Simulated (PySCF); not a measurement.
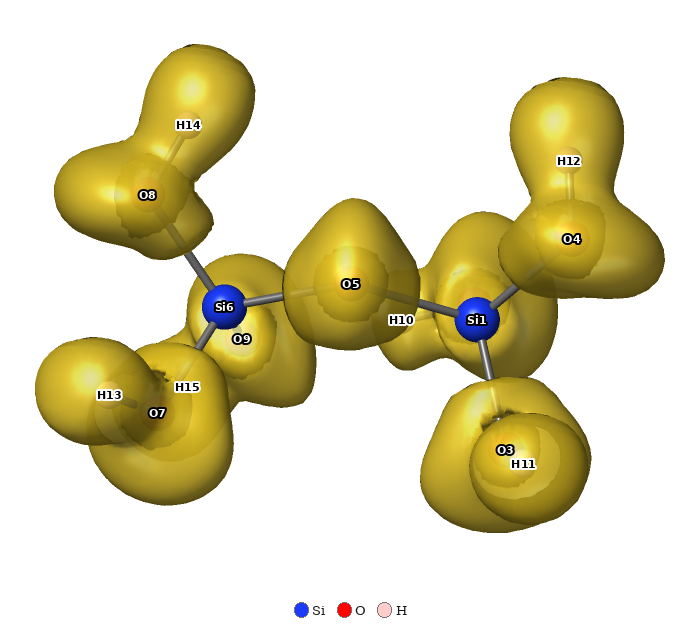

The picture shows: H$_{6}$O$_{7}$Si$_{2}$. Isosurface of the electron localisation function at 0.75 (yellow), seen across its widest extent. Only the valence region is drawn (cores and ρ < 0.01 e/Å³ removed).

Geometry: PBE0-D3(BJ)/def2-SVP.

All numbers below come from PySCF 2.14.0, PBE0/pcSseg-1, SCF density, gas phase, non-relativistic.

```xyz
15

Si    0.1521   -1.1244    1.1599
O     0.8002   -2.0887    0.0082
O    -1.3817   -1.5905    1.5085
O     1.0185   -1.1675    2.5554
O     0.1568    0.4431    0.5780
Si   -0.1635    1.0574   -0.9059
O    -1.6776    1.6502   -1.1351
O     0.8869    2.2886   -1.2077
O    -0.0124   -0.2401   -1.9346
H     0.6071   -1.7636   -0.8867
H    -1.7816   -1.1959    2.2880
H     1.9575   -0.9780    2.4835
H    -1.7804    2.5951   -0.9903
H     1.7250    2.2446   -0.7386
H    -0.5396   -0.2064   -2.7386
```

**What do the ELF domains correspond to?**

The surface consists of one region wrapped around O (its lone pairs, merged into a ring or cap) and six joined regions spread over several atoms (H, O), in which their bonds and any lone pairs are merged.

Values along some short contacts:
Si–O (1.64 Å): the ELF peaks at about 0.85 between the atoms: a shared but strongly polarised pair. O–H (0.96 Å): the ELF climbs to about 1 towards the hydrogen, as it does in any bond to H; an ordinary covalent bond to hydrogen.

Cost: the PBE0/pcSseg-1 NMR shielding run behind this (15 atoms in its input) took 38 s of wall time on one thread of Arm Neoverse V1, with a peak memory of 1.1 GiB. The host was shared with other jobs, which can slow a run.
